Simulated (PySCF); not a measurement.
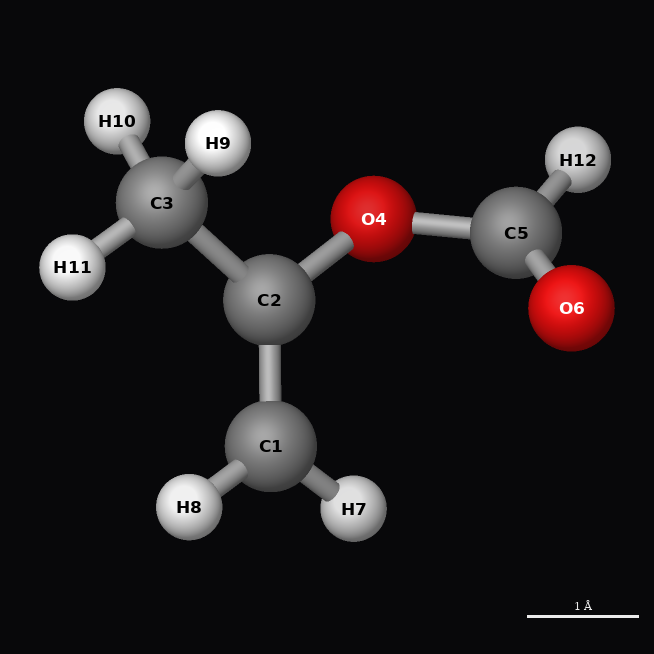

Atoms carry their numbers in the input. Geometry: a distorted geometry made from a computed GFN2-xTB structure, not a minimum.

Give the bond lengths.

```json
{"bond": "C1–C2", "length (Å)": "1.320", "order": "double"}
{"bond": "C1–H7", "length (Å)": "1.075", "order": "single"}
{"bond": "C1–H8", "length (Å)": "1.074", "order": "single"}
{"bond": "C2–C3", "length (Å)": "1.493", "order": "single"}
{"bond": "C2–O4", "length (Å)": "1.406", "order": "single"}
{"bond": "C3–H9", "length (Å)": "1.090", "order": "single"}
{"bond": "C3–H10", "length (Å)": "1.089", "order": "single"}
{"bond": "C3–H11", "length (Å)": "1.085", "order": "single"}
{"bond": "O4–C5", "length (Å)": "1.323", "order": "single"}
{"bond": "C5–O6", "length (Å)": "1.193", "order": "double"}
{"bond": "C5–H12", "length (Å)": "1.105", "order": "single"}
```

Timing: the PBE0/pcSseg-1 NMR shielding run behind this (12 atoms in its input) needed 15 s (wall time) on one thread (processor not recorded).
